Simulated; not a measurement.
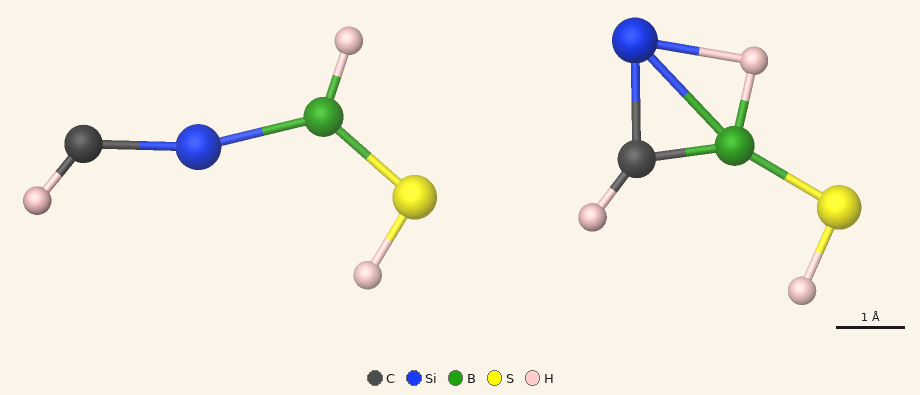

Two geometries of CH$_{3}$BSSi, drawn at one scale. One is the start of a relaxation, the other its converged end. The picture is a ball-and-stick view, seen face on.

Computed with an electronic-structure code, RKS PBE0-D4/def2-TZVP. Set-up: force threshold 0.005 eV/Å; at most 200 steps.

Which one is relaxed?

The right one is the relaxed one. The atom that moves furthest after the best rigid fit is the Si atom (1.61 Å). Largest moves by element: Si 1.61 Å, H 1.43 Å, C 1.40 Å, B 0.84 Å, S 0.55 Å. Among the contacts that change: B–C 3.575 → 1.460 Å, H–Si 2.715 → 1.788 Å, B–Si 1.903 → 2.143 Å, B–H 1.178 → 1.283 Å. New bonds form, among them: B–C (3.58 → 1.46 Å). Among the angles between lasting bonds that change: C–Si–B 164.8° → 42.6°, Si–B–H 121.8° → 56.4°, Si–B–S 125.3° → 164.0°. Over 45 accepted moves (49 points after the start) the energy falls by 3.151 eV. Largest force component: 2.7 eV/Å at the start, 0.0013 eV/Å at the end. The line search rejected the trial steps at points 8, 10, 25, 42 of the run. The run took 110 s on 2 threads of Intel Xeon Platinum 8488C, on a shared host.
